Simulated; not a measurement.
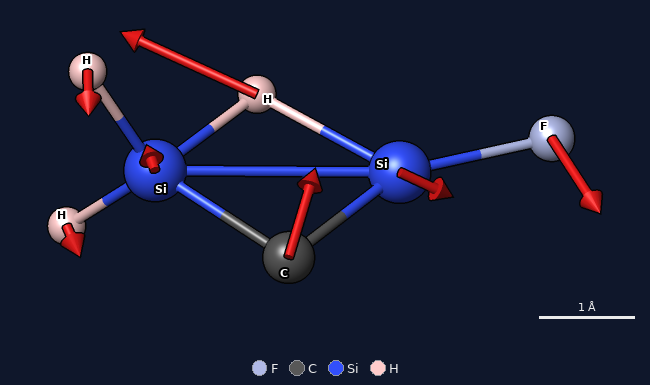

A relaxation of CH₃FSi₂. The starting structure is drawn; red arrows show the displacements, at their true length. The two geometries are superimposed by the best rigid fit.

The picture is a ball-and-stick view, seen face on.



The calculation used an electronic-structure code, RKS PBE-D4/def2-SVP. (force threshold 0.03 eV/Å; at most 250 steps)

**What did the optimiser do to the structure, and how much energy did it gain?**

An H atom moves most after the best rigid fit: 1.62 Å. By element the largest moves are H 1.62 Å, F 1.18 Å, C 1.11 Å, Si 0.70 Å. Among the contacts that change: H–Si 1.799 → 3.976 Å, Si–Si 2.592 → 3.318 Å, H–Si 1.592 → 1.506 Å, F–Si 1.710 → 1.634 Å. Bond angles that change, for instance: Si–C–Si 93.4° → 140.2°, C–Si–H 85.8° → 114.4°, C–Si–H 122.3° → 102.8°. After 25 accepted moves (28 points after the start) the energy has fallen by 194.0 kJ/mol. The largest force component goes from 3.2 to 0.023 eV/Å. The line search rejected the trial steps at points 15, 17, 23 of the run, counted from 0. The forces were under the threshold at step 18 (counted from 0), but the run went on from there.

Run time: the run behind this (7 atoms in its input) needed 14 s of wall time on 2 threads of AMD EPYC 9R45. The command was `dft run in.yaml --threads 2 --pin off --events-out ev --progress --plain --max-ram 4352MiB`. The host was shared, so the time is rough. The program was a development build.
